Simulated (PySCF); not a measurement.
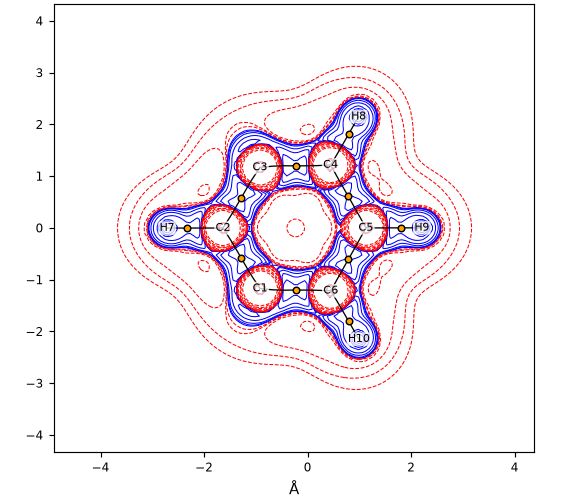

C6H4, triplet, SMILES `[c]1c[c]ccc1`. Negative Laplacian of the density (−∇²ρ) in the molecular plane (solid blue lines positive, dashed red lines negative, contours at ±0.02 to ±8 a.u.), with bond paths and bond critical points (dots).

Level of theory: TPSS/6-31G* (PySCF), at a geometry from GFN2-xTB. No frequency check shows the geometry to be a minimum. The stability of the open-shell solution wasn't checked. GFN2-xTB doesn't know the spin state, so this open-shell geometry is rough.

Question: At which bond critical points in this plane is charge locally concentrated, and at which depleted?

Answer: Concentrated (∇²ρ < 0): C3–C4 and C1–C6 (−0.90 a.u.); C2–C3 and C1–C2 (−0.88 a.u.); C5–C6 and C4–C5 (−0.82 a.u.); C4–H8 and C6–H10 (−0.98 a.u.); C5–H9 (−0.97 a.u.); C2–H7 (−0.96 a.u.). At none is it depleted.

Question: Where along C2–H7 does the critical point lie?

Answer: 0.69 Å from C2 and 0.39 Å from H7.

Cost of the run: 47 s on 1 thread of Arm Neoverse V1 (shared host), peak memory 0.48 GiB.
